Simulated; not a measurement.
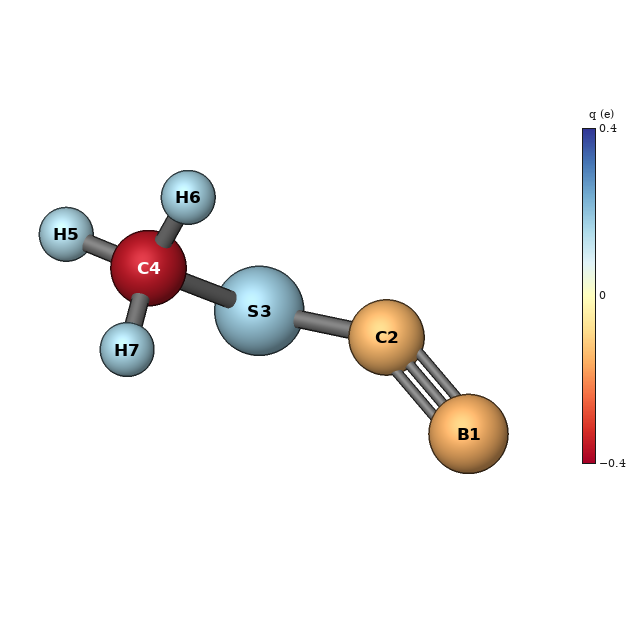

Atoms are coloured by their Mulliken charges. Computed geometry: PBE0-D4/def2-TZVP optimisation. No frequency run is at hand to confirm it as a minimum. Level of theory: RKS PBE0-D4/def2-TZVP.

List the Mulliken charges.

| atom | value (e) |
| --- | --- |
| B1 | −0.15 |
| C2 | −0.14 |
| S3 | 0.18 |
| C4 | −0.36 |
| H5 | 0.15 |
| H6 | 0.16 |
| H7 | 0.16 |

Mulliken values depend strongly on the basis set and can even reverse the polarity of a bond.

Time and hardware: the PBE0-D4/def2-TZVP relaxation behind this (7 atoms in its input) took 21 s of wall time on 2 threads of Intel Xeon 6975P-C. The host was shared, and the program was a development build.
